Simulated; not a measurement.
# Band gap in an electric field: BiBr₃ bilayer, AB

Runs of a BiBr₃ bilayer, AB, by PBE; each point is a run of its own. Spin–orbit coupling is left out, which changes the bands of Bi strongly.

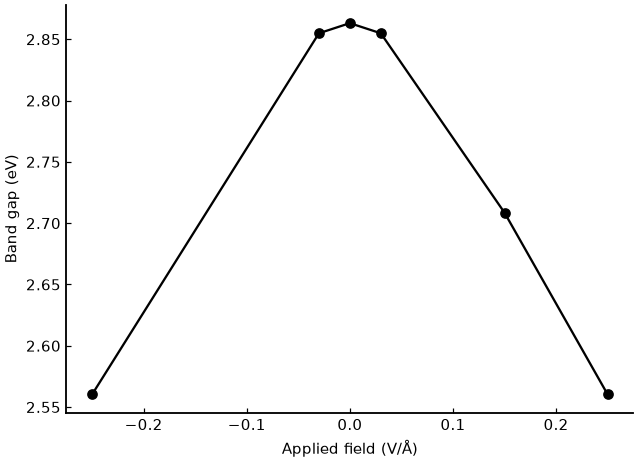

Without a field the gap is 2.86 eV; at -0.25 V/Å it is 2.56 eV.

| Applied field (V/Å) | Band gap (eV) |
| --- | --- |
| −0.25 | 2.56 |
| −0.03 | 2.85 |
| 0 | 2.86 |
| 0.03 | 2.85 |
| 0.15 | 2.71 |
| 0.25 | 2.56 |

Unless a measurement is named, the values are calculated.

Wall times in the study that this comes from, which may hold more runs than are used here (PBE-D3(BJ), BiBr3, 16 atoms, k-mesh 12×12×1, cutoff 420 eV), all on 4 threads of Arm Neoverse V1, shared host:

| run | runs | wall time |
| --- | --- | --- |
| SCF, bands and DOS | 2 | 4.3 to 4.5 min each |
| SCF and bands | 4 | 3.9 to 4 min each |
